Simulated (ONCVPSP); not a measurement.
**Si: generating and testing an ONCV potential**

Do these settings give a usable potential? It is generated, then checked for transferability, scattering, ghosts and hardness.

Method: ONCVPSP 4.0.1.1 (patched build), PBE, scalar-relativistic.

**1. Starting point**

Typed settings, in words:

* element: silicon (Si, Z = 14)
* type: optimised norm-conserving Vanderbilt (ONCV)
* frozen core: [He]
* valence charge: 12
* reference configuration: 2s2 2p6 3s2 3p2
* partial waves: 2s+3s: rc 0.75 bohr, ncon 4, nbas 7, qcut 18.4 1/bohr, 2 projectors; 2p+3p: rc 0.95 bohr, ncon 3, nbas 7, qcut 13.5 1/bohr, 3 projectors, debl 1.8 Ha; d scattering state at 0.27 Ha: rc 1.00 bohr, ncon 4, nbas 7, qcut 10 1/bohr, 2 projectors, debl 2.4 Ha
* local potential: polynomial inside 0.70 bohr (lpopt 5, dvloc0 0 Ha)
* core correction: Teter function, fcfact 2.5, rcfact 1.55

**2. The generation run**

The input, Si.dat:

```
# ATOM AND REFERENCE CONFIGURATION
# atsym  z   nc   nv     iexc    psfile
  Si 14.00    1    4        4      upf
#
#   n    l    f
    1    0    2.00
    2    0    2.00
    2    1    6.00
    3    0    2.00
    3    1    2.00
#
# PSEUDOPOTENTIAL AND OPTIMIZATION
# lmax
    2
#
#   l,   rc,      ep,       ncon, nbas, qcut
    0    0.75    0.00    4    7   18.40
    1    0.95    0.00    3    7   13.50
    2    1.00    0.27    4    7   10.00
#
# LOCAL POTENTIAL
# lloc, lpopt,  rc(5),   dvloc0
    4    5    0.70    0.00
#
# VANDERBILT-KLEINMAN-BYLANDER PROJECTORs
# l, nproj, debl
    0    2    1.10
    1    3    1.80
    2    2    2.40
#
# MODEL CORE CHARGE
# icmod, fcfact, rcfact
    3    2.50    1.55
#
# LOG DERIVATIVE ANALYSIS
# epsh1, epsh2, depsh
   -7.00    5.00    0.04
#
# OUTPUT GRID
# rlmax, drl
    6.00    0.01
#
# TEST CONFIGURATIONS
# ncnf
    4
# nvcnf
#   n    l    f
    4
    2    0    2.00
    2    1    6.00
    3    0    2.00
    3    1    1.00
#
    4
    2    0    2.00
    2    1    6.00
    3    0    2.00
    3    1    0.00
#
    4
    2    0    2.00
    2    1    6.00
    3    0    1.00
    3    1    0.00
#
    4
    2    0    1.00
    2    1    6.00
    3    0    2.00
    3    1    2.00
#
```

Command:

```
$ oncvpsp.x < Si.dat > Si.out
```

The output, Si.out (without the consistency checks and plot data):

```text
ONCVPSP  (Optimized Norm-Conservinng Vanderbilt PSeudopotential)
scalar-relativistic version 4.0.1.1, modified

#   n    l    f        energy (Ha)
    1    0    2.00    -6.5631993E+01
    2    0    2.00    -5.1265474E+00
    2    1    6.00    -3.5117357E+00
    3    0    2.00    -3.9736459E-01
    3    1    2.00    -1.4998149E-01

Reference configufation results
  iterations    26
  all-electron total energy (Ha)   -2.89836820D+02

Begin loop to  construct optimized pseudo wave functions
and semi-local pseudopoentials for all angular momenta

Calculating optimized projector #   1

 for l=   0

    Fraction of norm inside rc  0.799012
    Optimizing pswf for qcut=  18.40 a_B^-1,  ecut= 169.20 Ha
    Residual kinetic energy error=  1.72D-07 Ha

    Energy error per electron        Cutoff
         Ha          eV             Ha
         0.01000     0.27211       75.16
         0.00100     0.02721      102.49
         0.00010     0.00272      124.32
         0.00001     0.00027      141.78

Calculating optimized projector #   2

 for l=   0

    Fraction of norm inside rc  0.034945
    Optimizing pswf for qcut=  18.40 a_B^-1,  ecut= 169.20 Ha
    Residual kinetic energy error=  7.02D-08 Ha

    Energy error per electron        Cutoff
         Ha          eV             Ha
         0.01000     0.27211       36.87
         0.00100     0.02721       81.24
         0.00010     0.00272      108.63
         0.00001     0.00027      130.34

   Wellstate for l =  1  n =  4
     eigenvalue =   1.6500
     asymptotic potential =   2.1500
     half-point radius =  2.8199

Calculating optimized projector #   1

 for l=   1

    Fraction of norm inside rc  0.920011
    Optimizing pswf for qcut=  13.52 a_B^-1,  ecut=  91.34 Ha
    Residual kinetic energy error=  2.40D-05 Ha

    Energy error per electron        Cutoff
         Ha          eV             Ha
         0.01000     0.27211       64.57
         0.00100     0.02721       76.08
         0.00010     0.00272       85.43
         0.00001     0.00027      177.16

Calculating optimized projector #   2

 for l=   1

    Fraction of norm inside rc  0.025971
    Optimizing pswf for qcut=  13.52 a_B^-1,  ecut=  91.34 Ha
    Residual kinetic energy error=  8.87D-06 Ha

    Energy error per electron        Cutoff
         Ha          eV             Ha
         0.01000     0.27211       50.62
         0.00100     0.02721       67.48
         0.00010     0.00272       80.08
         0.00001     0.00027       90.81

Calculating optimized projector #   3

 for l=   1

    Fraction of norm inside rc  0.048206
    Optimizing pswf for qcut=  13.52 a_B^-1,  ecut=  91.34 Ha
    Residual kinetic energy error=  3.36D-05 Ha

    Energy error per electron        Cutoff
         Ha          eV             Ha
         0.01000     0.27211       58.58
         0.00100     0.02721       74.54
         0.00010     0.00272       86.55
         0.00001     0.00027      114.67

   Wellstate for l =  2  n =  3
     eigenvalue =   0.2700
     asymptotic potential =   0.7700
     half-point radius =  4.9543

   Wellstate for l =  2  n =  4
     eigenvalue =   2.6700
     asymptotic potential =   3.1700
     half-point radius =  2.4252

Calculating optimized projector #   1

 for l=   2

    Fraction of norm inside rc  0.017348
    Optimizing pswf for qcut=  10.00 a_B^-1,  ecut=  49.98 Ha
    Residual kinetic energy error=  2.67D-05 Ha

    Energy error per electron        Cutoff
         Ha          eV             Ha
         0.01000     0.27211       11.41
         0.00100     0.02721       26.31
         0.00010     0.00272       41.30
         0.00001     0.00027       81.78

Calculating optimized projector #   2

 for l=   2

    Fraction of norm inside rc  0.128664
    Optimizing pswf for qcut=  10.00 a_B^-1,  ecut=  49.98 Ha
    Residual kinetic energy error=  5.20D-04 Ha

    Energy error per electron        Cutoff
         Ha          eV             Ha
         0.01000     0.27211       31.32
         0.00100     0.02721       46.20
         0.00010     0.00272       61.67
         0.00001     0.00027      138.92

Construct Vanderbilt / Kleinmman-Bylander projectors

B matrix Hermiticity error, ll=   0
   1   2    5.4177E-04

  Orthonormal projector coefficients  1.0543E+01 -6.5883E+00

B matrix Hermiticity error, ll=   1
   1   2    2.4882E-04
   1   3   -4.8141E-04
   2   3    4.3127E-05

  Orthonormal projector coefficients -1.6052E+01 -8.5801E+00 -2.4257E+00

B matrix Hermiticity error, ll=   2
   1   2    3.0565E-05

  Orthonormal projector coefficients -9.4290E+00 -1.7549E+00

Model core correction analysis
  based on d2Exc/dn_idn_j

d2excae - all-electron derivatives

   -8.406219D-02   -7.550583D-02   -4.660926D-03   -2.231667D-03
   -7.550721D-02   -8.178019D-02   -4.943274D-03   -3.008819D-03
   -4.660509D-03   -4.942976D-03   -3.640456D-02   -2.812840D-02
   -2.231689D-03   -3.008900D-03   -2.812867D-02   -2.725833D-02

d2excps - pseudofunction derivatives with no core correction

   -8.188173D-02   -7.844787D-02   -4.875066D-03   -2.646256D-03
   -7.844891D-02   -7.989201D-02   -4.938087D-03   -2.879397D-03
   -4.874539D-03   -4.937783D-03   -3.642731D-02   -2.814631D-02
   -2.646353D-03   -2.879498D-03   -2.814658D-02   -2.725345D-02

rms 2nd derivative error    1.277183E-03

rmatch, rhocmatch    0.1991   90.6715

Teter function model core charge with specified parameters

d2excps - pseudofunction derivatives with core correction

   -7.663811D-02   -7.712100D-02   -4.420829D-03   -2.561856D-03
   -7.712052D-02   -7.930587D-02   -4.818014D-03   -2.838525D-03
   -4.420346D-03   -4.817727D-03   -3.638839D-02   -2.813907D-02
   -2.561879D-03   -2.838638D-03   -2.813934D-02   -2.725100D-02

rms 2nd derivative error    2.044414E-03

Pseudoatom total energy  -99.328886

Diagnostic tests using Vanderbilt-Kleinman-Bylander pseudopotentials
  1 or more projectors used as specified by nproj input data

   l    rcore       rmatch      e in        delta e   norm test  slope test

   0   0.7514185   0.7742332  -5.1265474  -0.0002725   1.0003116   1.0002927
   0   0.7514185   0.7742332  -0.3973646  -0.0000051   0.9996420   1.0000708

   1   0.9545553   0.9835377  -3.5117357  -0.0000756   1.0001337   1.0001366
   1   0.9545553   0.9835377  -0.1499815   0.0000101   1.0000705   1.0000796
   1   0.9545553   0.9835377   1.6500185  -0.0000461   1.0003322   1.0003322

   2   1.0013478   1.0317509   0.2700000   0.0000409   1.0000974   1.0000974
   2   1.0013478   1.0317509   2.6700000   0.0000665   1.0001802   1.0001802

 Testing for bound ghosts
   n   l    E NL Schr. Eq   E Basis Diag.   E Cutoff

   1   0       -5.126820       -5.126056    333.69
   2   0       -0.397370        0.482273    333.69

   2   1       -3.511811       -3.511654    333.04
   3   1       -0.149971        0.299741    333.04

 Testing for highly-localized positive-energy ghosts
       l    <radius>/rc     E Basis Diag.   E Cutoff

Test configuration 0

   n   l     f        eae           eps        diff
   1   0  2.0000  -65.63199305
   2   0  2.0000   -5.12654738   -5.12681988   -2.73D-04
   2   1  6.0000   -3.51173570   -3.51181129   -7.56D-05
   3   0  2.0000   -0.39736459   -0.39736970   -5.11D-06
   3   1  2.0000   -0.14998149   -0.14997138    1.01D-05

    Total energies and differences
      AE_ref= -2.89836820D+02  AE_tst= -2.89836820D+02  dif=  0.00D+00
      PS_ref= -9.93288861D+01  PS_tst= -9.93288861D+01  dif=  1.42D-14
      PSP excitation error= -1.42D-14

Test configuration 1

   n   l     f        eae           eps        diff
   1   0  2.0000  -65.98789348
   2   0  2.0000   -5.47570426   -5.47573499   -3.07D-05
   2   1  6.0000   -3.86146401   -3.86064835    8.16D-04
   3   0  2.0000   -0.69950321   -0.69950055    2.66D-06
   3   1  1.0000   -0.42834919   -0.42830176    4.74D-05

    Total energies and differences
      AE_ref= -2.89836820D+02  AE_tst= -2.89552380D+02  dif=  2.84D-01
      PS_ref= -9.93288861D+01  PS_tst= -9.90444564D+01  dif=  2.84D-01
      PSP excitation error=  1.06D-05

Test configuration 2

   n   l     f        eae           eps        diff
   1   0  2.0000  -66.43699071
   2   0  2.0000   -5.90942986   -5.90909960    3.30D-04
   2   1  6.0000   -4.29635628   -4.29379631    2.56D-03
   3   0  2.0000   -1.04868596   -1.04864000    4.60D-05

    Total energies and differences
      AE_ref= -2.89836820D+02  AE_tst= -2.88964655D+02  dif=  8.72D-01
      PS_ref= -9.93288861D+01  PS_tst= -9.84568050D+01  dif=  8.72D-01
      PSP excitation error=  8.45D-05

Test configuration 3

   n   l     f        eae           eps        diff
   1   0  2.0000  -67.01663042
   2   0  2.0000   -6.46352154   -6.46445869   -9.37D-04
   2   1  6.0000   -4.85157200   -4.84856902    3.00D-03
   3   0  1.0000   -1.45115744   -1.45121364   -5.62D-05

    Total energies and differences
      AE_ref= -2.89836820D+02  AE_tst= -2.87716225D+02  dif=  2.12D+00
      PS_ref= -9.93288861D+01  PS_tst= -9.72083385D+01  dif=  2.12D+00
      PSP excitation error=  4.77D-05

Test configuration 4

   n   l     f        eae           eps        diff
   1   0  2.0000  -66.97581280
   2   0  1.0000   -6.14356511   -6.16518028   -2.16D-02
   2   1  6.0000   -4.55724069   -4.55159970    5.64D-03
   3   0  2.0000   -0.81857058   -0.81978722   -1.22D-03
   3   1  2.0000   -0.51531644   -0.51506793    2.49D-04

    Total energies and differences
      AE_ref= -2.89836820D+02  AE_tst= -2.84212668D+02  dif=  5.62D+00
      PS_ref= -9.93288861D+01  PS_tst= -9.36938233D+01  dif=  5.64D+00
      PSP excitation error= -1.09D-02
```

Wall time 5.9 s (1 thread of Neoverse-N1, shared host).

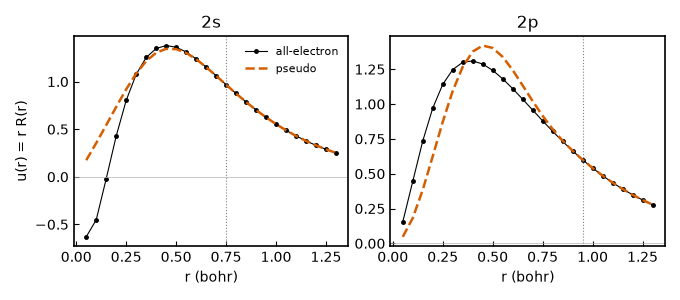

Bound waves of the atom and their pseudo partners (2s, 2p), with the matching radii dotted. The curves join 26 sampled radii.

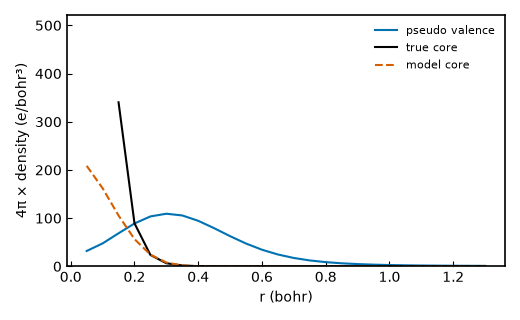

Valence density, true core and model core. The true core is left out near the nucleus, where the program caps it.

**3. Transferability, from the output's test configurations**

The tests as a table, with energies relative to 2s2 2p6 3s2 3p2.

```tsv
valence configuration	charge	ΔE all-electron (eV)	error AE − PS (meV)
2s2 2p6 3s2 3p1	+1	7.740	+0.3
2s2 2p6 3s2 3p0	+2	23.733	+2.3
2s2 2p6 3s1 3p0	+3	57.704	+1.3
2s1 2p6 3s2 3p2	+1	153.041	-297
```

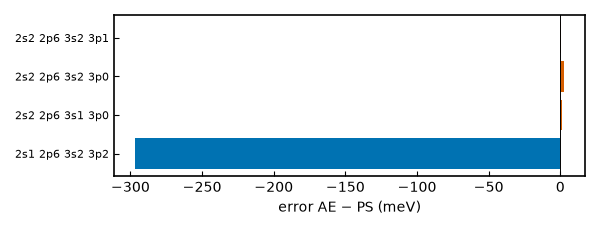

Error of the potential in each test configuration.

**4. Scattering by logarithmic derivatives**

Taken from the files of the generation run. The phase is arctan(r·R′/R) of the radial function R, unwrapped, with energies in Ha. A pole is an energy at which the radial function vanishes at the test radius. The pseudo phase is shifted by a multiple of π to meet the all-electron one at the reference energy. Levels narrower than the energy grid can be missing from the poles. The last column is the largest difference on the grid between −0.5 and +0.5 Ha.

| channel | radius (bohr) | reference (Ha) | poles AE | poles PS | window around the reference with phases within 0.05 rad (Ha) | largest difference near zero (rad) |
| --- | --- | --- | --- | --- | --- | --- |
| s | 0.76 | -0.40 | -1.43 | -1.43 | the whole range | 0.000 |
| p | 0.97 | -0.15 | -2.57 | -2.57 | the whole range | 0.000 |
| d | 1.01 | 0.27 | none | none | the whole range | 0.000 |

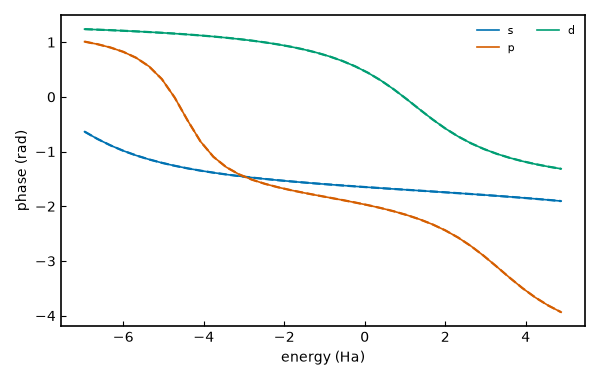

Phases by channel: all-electron solid, pseudo dashed.

**5. Convergence and ghost test**

From the same output: the cutoffs (Ha) at which the residual kinetic energy of the hardest occupied pseudo-wave falls to 1 and 0.1 mHa per electron are 102 Ha and 124 Ha.

The program's own ghost test: no bound ghost flagged; no localised positive-energy state flagged.

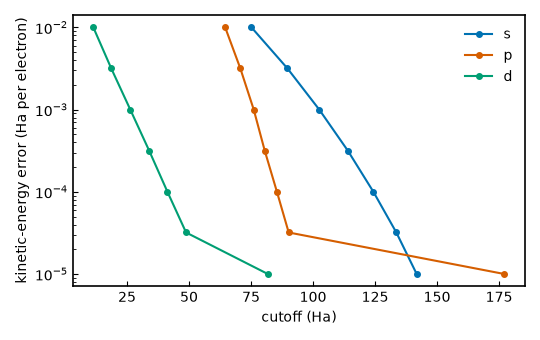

Convergence profile of the first projector's wave in each channel.

**6. What came out**

```
                                                quantity                          value
  cutoffs for 1 and 0.1 mHa per electron, occupied waves              102 Ha and 124 Ha
                                            bound ghosts                     none found
                                          GHOST(+) flags             none at low energy
                            largest test error (AE − PS)  -297 meV, for 2s1 2p6 3s2 3p2
largest phase difference near zero energy, channels read                      0.000 rad
 rms error of d²Exc/dn², without and with the model core              1.28 and 2.04 mHa
```

In words: By total energies transferability is fair for so large an energy: the largest error is 297 meV on 153.0 eV, for 2s1 2p6 3s2 3p2. That test lies far up in energy; among those under 40 eV, nearer to bonding, the largest error is 2.3 meV. By its cutoff, 102 Ha for the looser tolerance, it is very hard. At the looser tolerance the 2s wave is the slowest; 3s needs 81 Ha. No bound ghost shows below the valence levels. Near zero energy the phases of the channels with partial waves agree within 0.001 rad.
